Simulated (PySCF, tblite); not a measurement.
# C₅H₉AlN₂: geometry, infrared bands and NMR shifts

What infrared bands and NMR shifts should C₅H₉AlN₂ (`[CH3][Al@-]1([NH3+])[CH]=C(C#N)[CH2]1`) show?

Computed with tblite 0.8.0 and PySCF 2.14.0, with density-fitted response routines of our own, on a single molecule in the gas phase. Atoms count from 0, in the outputs and in this text.

## Step 1: The molecule as given

17 atoms, charge 0, multiplicity 1; geometry from: force field or distance geometry start.

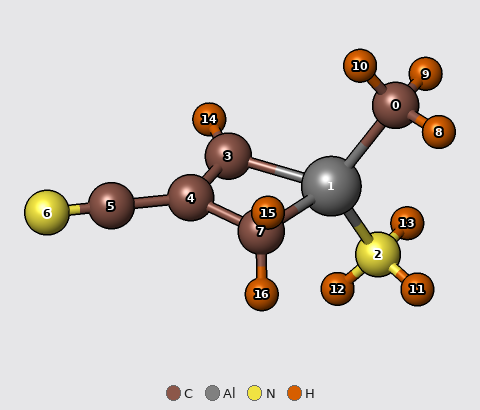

The starting geometry (carbon brown, aluminium grey, nitrogen yellow, hydrogen orange), atoms numbered.

## Step 2: Relaxing the molecule with GFN2-xTB

Job settings and geometry (Å):

```
{"job": {"kind": "relax", "xc": "GFN2-xTB", "basis": "xTB"}, "charge": 0, "multiplicity": 1}
C     -1.605300    -1.618200    -0.633200
Al    -0.598800     0.017400    -0.127500
N     -1.576100     1.625700     0.110700
C      1.126300     0.262000    -0.995500
C      1.910600     0.030700     0.130700
C      3.329100     0.030600     0.316800
N      4.481000     0.033500     0.474000
C      0.764600    -0.207200     1.075500
H     -2.269900    -1.919000     0.207400
H     -2.232500    -1.397900    -1.525200
H     -0.907900    -2.439600    -0.860700
H     -2.196600     1.553700     0.955400
H     -0.936000     2.436100     0.234800
H     -2.181300     1.795400    -0.733400
H      1.356200     0.498400    -2.014700
H      0.789000    -1.242500     1.492700
H      0.740500     0.553100     1.882400
```

Started as:

```console
$ OMP_NUM_THREADS=1 python probes_run.py task.json out
```

The driver reads the jobs from task.json and runs them one after another.

The program printed:

```text
step      E/eV     max force
  0    -599.09229    5.440
  1    -599.69497    2.672
  2    -599.92444    5.120
  3    -600.31091    1.900
  4    -600.55897    1.911
  5    -600.76275    0.944
  6    -600.82888    0.881
  7    -600.91623    0.725
  8    -600.95144    0.473
  9    -600.97715    0.414
 10    -600.99446    0.335
 11    -601.00536    0.330
 12    -601.01200    0.262
 13    -601.01659    0.161
 14    -601.01978    0.122
 15    -601.02232    0.130
 16    -601.02487    0.124
 17    -601.02793    0.144
 18    -601.03144    0.157
 19    -601.03507    0.203
 20    -601.03866    0.194
 21    -601.04205    0.136
 22    -601.04492    0.118
 23    -601.04734    0.120
 24    -601.04967    0.142
 25    -601.05237    0.142
 26    -601.05612    0.181
 27    -601.06156    0.244
 28    -601.06865    0.258
 29    -601.07588    0.281
 30    -601.08149    0.189
 31    -601.08461    0.127
 32    -601.08648    0.099
 33    -601.08820    0.130
 34    -601.09017    0.119
 35    -601.09236    0.126
 36    -601.09458    0.127
 37    -601.09666    0.144
 38    -601.09929    0.160
 39    -601.10323    0.168
 40    -601.10720    0.143
 41    -601.11004    0.130
 42    -601.11180    0.101
 43    -601.11329    0.089
 44    -601.11461    0.087
 45    -601.11559    0.067
 46    -601.11639    0.062
 47    -601.11734    0.084
 48    -601.11876    0.130
 49    -601.12051    0.132
 50    -601.12207    0.111
 51    -601.12315    0.096
 52    -601.12398    0.084
 53    -601.12481    0.093
 54    -601.12565    0.063
 55    -601.12620    0.047
 56    -601.12656    0.050
 57    -601.12704    0.059
 58    -601.12755    0.056
 59    -601.12805    0.062
 60    -601.12849    0.064
 61    -601.12898    0.061
 62    -601.12958    0.076
 63    -601.13025    0.071
 64    -601.13085    0.068
 65    -601.13129    0.066
 66    -601.13160    0.053
 67    -601.13178    0.032
 68    -601.13188    0.019
 69    -601.13193    0.045
 70    -601.13200    0.036
 71    -601.13211    0.043
 72    -601.13231    0.055
 73    -601.13251    0.063
 74    -601.13272    0.062
 75    -601.13293    0.047
 76    -601.13321    0.046
 77    -601.13352    0.049
 78    -601.13378    0.049
 79    -601.13392    0.028
 80    -601.13401    0.022
 81    -601.13411    0.031
 82    -601.13428    0.050
 83    -601.13451    0.052
 84    -601.13475    0.036
 85    -601.13495    0.043
 86    -601.13517    0.071
 87    -601.13544    0.091
 88    -601.13572    0.078
 89    -601.13589    0.034
 90    -601.13594    0.014
 91    -601.13596    0.018
 92    -601.13599    0.021
 93    -601.13602    0.022
 94    -601.13606    0.013
 95    -601.13609    0.011
 96    -601.13612    0.021
 97    -601.13615    0.019
 98    -601.13619    0.021
 99    -601.13622    0.014
100    -601.13623    0.012
101    -601.13624    0.016
102    -601.13625    0.011
103    -601.13626    0.007
```

The steps of the relaxation: (not every step is listed)

| step | energy from step 0 (eV) | largest force (eV/Å) |
| --- | --- | --- |
| 0 | 0.0000 | 5.4398 |
| 1 | -0.6027 | 2.6723 |
| 2 | -0.8321 | 5.1200 |
| 3 | -1.2186 | 1.8999 |
| 4 | -1.4667 | 1.9108 |
| 5 | -1.6705 | 0.9442 |
| 6 | -1.7366 | 0.8808 |
| 7 | -1.8239 | 0.7253 |
| 8 | -1.8591 | 0.4730 |
| 17 | -1.9356 | 0.1439 |
| 26 | -1.9638 | 0.1814 |
| 35 | -2.0001 | 0.1261 |
| 44 | -2.0223 | 0.0867 |
| 53 | -2.0325 | 0.0931 |
| 62 | -2.0373 | 0.0760 |
| 71 | -2.0398 | 0.0425 |
| 80 | -2.0417 | 0.0224 |
| 89 | -2.0436 | 0.0337 |
| 98 | -2.0439 | 0.0208 |
| 99 | -2.0439 | 0.0139 |
| 100 | -2.0439 | 0.0124 |
| 101 | -2.0439 | 0.0158 |
| 102 | -2.0440 | 0.0114 |
| 103 | -2.0440 | 0.0067 |

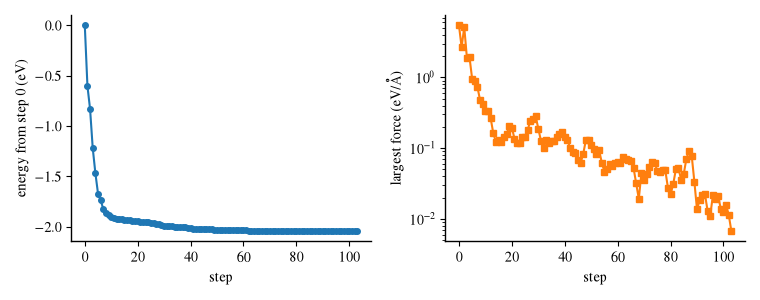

Energy and largest force along the relaxation.

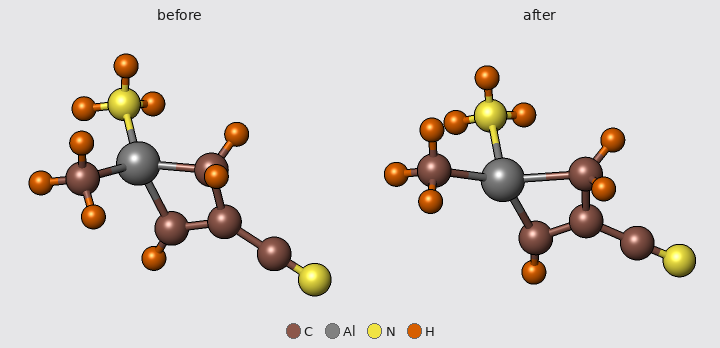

The geometry before (left) and after (right).

Distances of close pairs at the start and the end, largest changes first:

```
  bond  before (Å)  after (Å)  change (Å)
Al1–N2       1.897      2.102      +0.205
Al1–C7       1.832      2.019      +0.186
Al1–C4       2.523      2.350      -0.173
Al1–C3       1.947      1.996      +0.049
N2–H13       1.052      1.017      -0.036
 C3–C4       1.392      1.357      -0.035
N2–H11       1.051      1.016      -0.034
 C4–C5       1.431      1.404      -0.027
```

The final coordinates are the input of the step that follows.

## Step 3: Infrared spectrum with GFN2-xTB

Job settings and geometry (Å):

```
{"job": {"kind": "ir", "xc": "GFN2-xTB", "basis": "xTB"}, "charge": 0, "multiplicity": 1}
C     -2.001496    -1.568694    -0.672675
Al    -0.435595    -0.432357    -0.219584
N     -1.423677     1.403005     0.047715
C      1.229848     0.189285    -1.127114
C      1.823858     0.132696     0.091385
C      3.160201     0.479822     0.345872
N      4.249409     0.779813     0.564708
C      0.947716    -0.330616     1.246937
H     -2.731601    -1.629422     0.141504
H     -2.543773    -1.207483    -1.553132
H     -1.714364    -2.599879    -0.898170
H     -2.128558     1.363764     0.779012
H     -0.730675     2.099061     0.309510
H     -1.870777     1.711093    -0.811635
H      1.821090     0.482159    -1.989573
H      1.362240    -1.254725     1.665879
H      0.979156     0.394508     2.069451
```

The program printed:

```text
mode    cm-1     km/mol
  1      52.3      7.53
  2      66.5      0.06
  3      92.0      3.46
  4      97.8      1.72
  5     118.5      5.96
  6     126.7      0.40
  7     163.9      1.61
  8     167.4      6.34
  9     292.6      3.24
 10     302.1      4.39
 11     337.5      5.41
 12     356.9     35.39
 13     381.6     58.01
 14     467.6     66.58
 15     497.9      7.25
 16     542.2     85.60
 17     554.2     76.35
 18     561.3     50.16
 19     594.3    138.15
 20     615.0     37.56
 21     733.8    252.13
 22     824.2      5.70
 23     849.1     17.42
 24    1057.5      9.77
 25    1067.5     27.82
 26    1111.4      6.72
 27    1214.3    267.44
 28    1236.1      7.01
 29    1319.9      2.52
 30    1456.7      7.30
 31    1463.1      2.24
 32    1473.5      0.31
 33    1487.0     42.19
 34    1490.7     39.18
 35    1530.7     13.43
 36    2338.6    262.00
 37    2886.6     67.99
 38    2919.8      1.29
 39    2922.4    100.68
 40    2925.3     73.36
 41    2949.5     27.36
 42    3000.3     96.78
 43    3385.9     36.32
 44    3395.3     10.83
 45    3397.0      9.46
```

Which atoms move in the most intense modes:

```csv
cm⁻¹,km/mol,atoms
542,85.6,"C5 39 %, H9 16 %"
554,76.3,"C5 25 %, C4 24 %, H10 18 %"
594,138.2,"H10 16 %, H15 15 %, C4 14 %, C7 12 %"
734,252.1,"Al1 43 %, C0 14 %, C3 14 %"
1214,267.4,"H12 29 %, H11 28 %, H13 28 %, N2 16 %"
2339,262.0,"C5 60 %, N6 39 %"
2922,100.7,"H8 37 %, H9 24 %, H15 23 %"
3000,96.8,H14 92 %
```

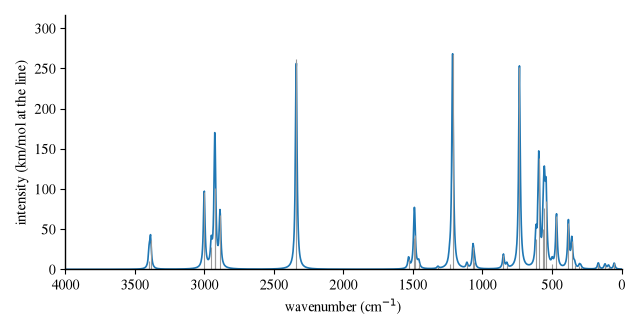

The infrared spectrum from these modes, unscaled. Lines are broadened to a width of 14 cm⁻¹ (Lorentzian).

## Step 4: Nuclear shieldings: PBE0/pcSseg-1

Settings changed since step 3:

```diff
@@ -1,2 +1,2 @@
-{"job": {"kind": "ir", "xc": "GFN2-xTB", "basis": "xTB"}, "charge": 0, "multiplicity": 1}
+{"job": {"kind": "nmr", "xc": "PBE0", "basis": "pcSseg-1"}, "charge": 0, "multiplicity": 1}
 C     -2.001496    -1.568694    -0.672675
```

With the program's defaults for keys left out, this is: GIAO PBE0/pcSseg-1 NMR shielding, non-relativistic, gas phase.

The program printed:

```text
coarse grid: 14760 points
cycle   1  E = -547.2007462438  dE =  8.437e-01  |g| = 6.411e-01  |ddm| = 3.802e+00
cycle   2  E = -547.1108785390  dE =  8.987e-02  |g| = 9.272e-01  |ddm| = 1.434e+00
cycle   3  E = -547.2931292093  dE = -1.823e-01  |g| = 2.588e-01  |ddm| = 9.153e-01
cycle   4  E = -547.3077511767  dE = -1.462e-02  |g| = 5.402e-02  |ddm| = 2.423e-01
cycle   5  E = -547.3083711971  dE = -6.200e-04  |g| = 1.748e-02  |ddm| = 6.726e-02
cycle   6  E = -547.3084456844  dE = -7.449e-05  |g| = 6.536e-03  |ddm| = 2.648e-02
cycle   7  E = -547.3084559643  dE = -1.028e-05  |g| = 1.725e-03  |ddm| = 7.068e-03
cycle   8  E = -547.3084567172  dE = -7.529e-07  |g| = 3.350e-04  |ddm| = 2.025e-03
final grid: 138264 points
cycle   9  E = -547.3503246493  dE = -3.104e-05  |g| = 8.545e-03  |ddm| = 2.710e-02
cycle  10  E = -547.3503186420  dE =  6.007e-06  |g| = 1.009e-02  |ddm| = 1.552e-02
cycle  11  E = -547.3503422014  dE = -2.356e-05  |g| = 7.617e-04  |ddm| = 8.043e-03
cycle  12  E = -547.3503422996  dE = -9.821e-08  |g| = 4.170e-04  |ddm| = 1.025e-03
cycle  13  E = -547.3503423334  dE = -3.380e-08  |g| = 1.440e-04  |ddm| = 3.915e-04
cycle  14  E = -547.3503423377  dE = -4.343e-09  |g| = 4.170e-05  |ddm| = 1.598e-04
cycle  15  E = -547.3503423381  dE = -3.533e-10  |g| = 1.514e-05  |ddm| = 4.920e-05
converged SCF energy = -547.3503423381

GIAO shielding tensors (ppm)
atom      isotropic    diamagn.    paramagn.     s11        s22        s33       span
  0 C      196.416     250.816     -54.399    194.339    196.822    198.088      3.749
  1 Al     408.385     795.180    -386.795    342.424    396.255    486.477    144.053
  2 N      229.635     317.612     -87.977    222.281    227.011    239.613     17.332
  3 C        5.974     254.814    -248.840   -131.443     -8.828    158.194    289.637
  4 C       39.413     260.338    -220.924    -86.552     52.824    151.969    238.521
  5 C       64.377     257.557    -193.181    -63.281    -41.194    297.605    360.886
  6 N      -44.687     341.514    -386.201   -171.609   -156.547    194.095    365.705
  7 C      161.917     251.009     -89.092    142.540    149.366    193.846     51.306
  8 H       32.180      29.691       2.489     28.080     29.431     39.029     10.948
  9 H       32.175      29.550       2.625     27.857     29.445     39.223     11.367
 10 H       31.745      29.111       2.635     27.325     28.494     39.417     12.092
 11 H       29.630      29.699      -0.070     24.510     25.279     39.101     14.590
 12 H       29.554      30.721      -1.167     23.221     26.413     39.026     15.805
 13 H       29.678      29.563       0.115     24.330     25.390     39.313     14.983
 14 H       23.664      32.392      -8.727     18.720     25.737     26.537      7.817
 15 H       29.916      31.260      -1.343     27.319     27.815     34.615      7.296
 16 H       30.322      32.206      -1.884     27.965     28.352     34.649      6.683
```

Wall time 52 s (1 thread of Arm Neoverse N1, shared host); peak memory 0.77 GiB.

The references, computed at this level on geometries of the same kind, shield at (ppm): 1H TMS 31.72, 13C TMS 186.9, 15N NH3 267.7, 27Al AlH4- 490.0. Their shielding less the atom's gives the shift. The references are single molecules in the gas phase, so shifts against H2O, NH3, PH3, H3PO4 or CFCl3 are not on the usual liquid scales and can be off by tens of ppm. Shifts against hydride references such as AlH4− lie on their own scale. Atoms listed in one row are averaged.

```
        atoms                                       environment  σ (ppm)  δ (ppm)
           C3                                         alkene CH      6.0    181.0
           C4                   fully substituted alkene carbon     39.4    147.5
           C5                                    nitrile carbon     64.4    122.5
           C7                      allylic sp3 CH2 bonded to Al    161.9     25.0
           C0                        methyl carbon bonded to Al    196.4     -9.5
          H14                          hydrogen on an alkene CH    23.66     8.05
H11, H12, H13    hydrogen on a donor nitrogen of a Lewis adduct    29.62     2.10
          H15       hydrogen on an allylic sp3 CH2 bonded to Al    29.92     1.80
          H16       hydrogen on an allylic sp3 CH2 bonded to Al    30.32     1.39
  H8, H9, H10          hydrogen on a methyl carbon bonded to Al    32.03    -0.32
          Al1  aluminium bonded to 3 C, N, in a 4-membered ring    408.4     81.6
           N6                                  nitrile nitrogen    -44.7    312.4
           N2                  donor nitrogen of a Lewis adduct    229.6     38.1
```

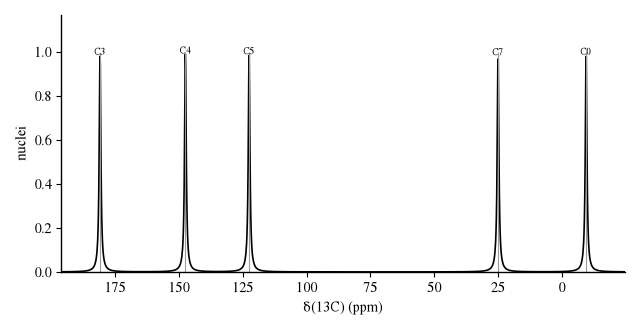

13C lines at the computed shifts, without couplings. Lines are broadened to a width of 0.76 ppm (Lorentzian).

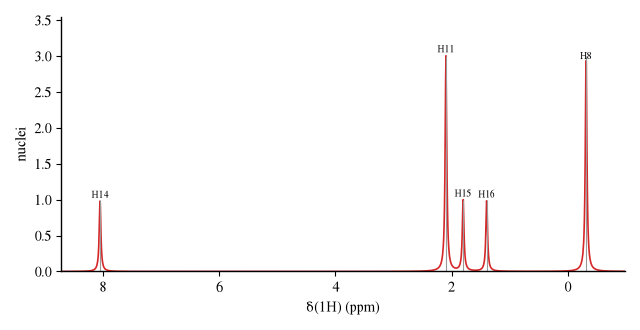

1H lines at the computed shifts, without couplings. Lines are broadened to a width of 0.03 ppm (Lorentzian).

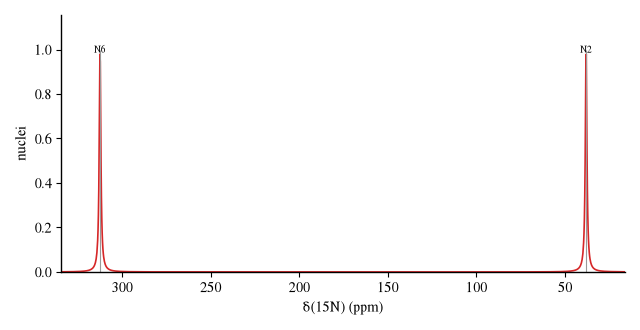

15N lines at the computed shifts, without couplings. Lines are broadened to a width of 1 ppm (Lorentzian).

The run also stored atomic charges by several schemes (e):

```
atoms  Mulliken    IAO  Hirshfeld  ESP fit
   C0     -0.73  -0.80      -0.29    -0.90
  Al1      1.03   0.93       0.44     0.99
   N2     -0.48  -0.61      -0.16    -0.80
   C3     -0.32  -0.47      -0.21    -0.77
   C4     -0.29  -0.03      -0.01     0.39
   C5      0.15   0.14       0.07     0.30
   N6     -0.26  -0.27      -0.24    -0.48
   C7     -0.48  -0.62      -0.24    -0.98
```

IAO charges:

C0 -0.80; Al1 0.93; N2 -0.61; C3 -0.47; C4 -0.03; C5 0.14; N6 -0.27; C7 -0.62; H8 0.14; H9 0.14; H10 0.15; H11 0.29; H12 0.30; H13 0.29; H14 0.15; H15 0.15; H16 0.13

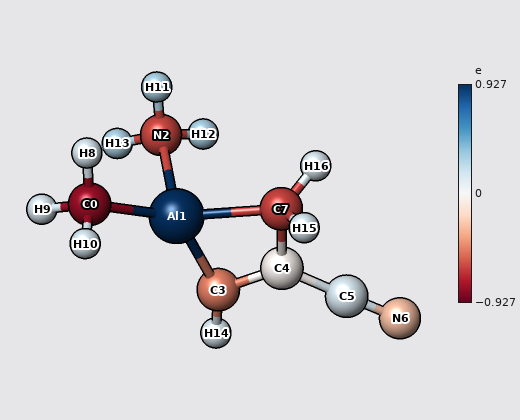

IAO charges, as colours on the atoms.

Mayer bond orders: C0–Al1 0.87, Al1–N2 0.35, Al1–C3 0.77, C3–C4 1.69, C4–C5 1.01, C5–N6 3.03, C4–C7 0.95, C7–Al1 0.76.

Ring of atoms Al1, C3, C4, C7: NICS(0) -2.1, NICS(1) -3.1, NICS(1)zz -0.1 ppm (means of both faces).

## Step 5: Summary of results

```
                                                              quantity                                value
                             strongest single infrared mode (GFN2-xTB)                1214 cm⁻¹, 267 km/mol
                                          zero-point energy (GFN2-xTB)                        78.4 kcal/mol
                                13C shifts against TMS (PBE0/pcSseg-1)  181.0, 147.5, 122.5, 25.0, -9.5 ppm
1H shifts against TMS (PBE0/pcSseg-1, means over atoms taken as alike)    8.05, 2.10, 1.80, 1.39, -0.32 ppm
                             27Al shifts against AlH4- (PBE0/pcSseg-1)                             81.6 ppm
                                15N shifts against NH3 (PBE0/pcSseg-1)                      312.4, 38.1 ppm
```

The optimisation took 103 steps and gained 2.044 eV; among the close pairs (by a distance rule), Al1–N2 changed most, from 1.897 to 2.102 Å. All 45 modes are real, so the xTB geometry is a minimum. The strongest single mode, at 1214 cm⁻¹, moves mainly H12, H11 and H13. GFN2-xTB is a fitted tight-binding method: band positions and strengths are rough. Its intensities can rank the bands wrongly.
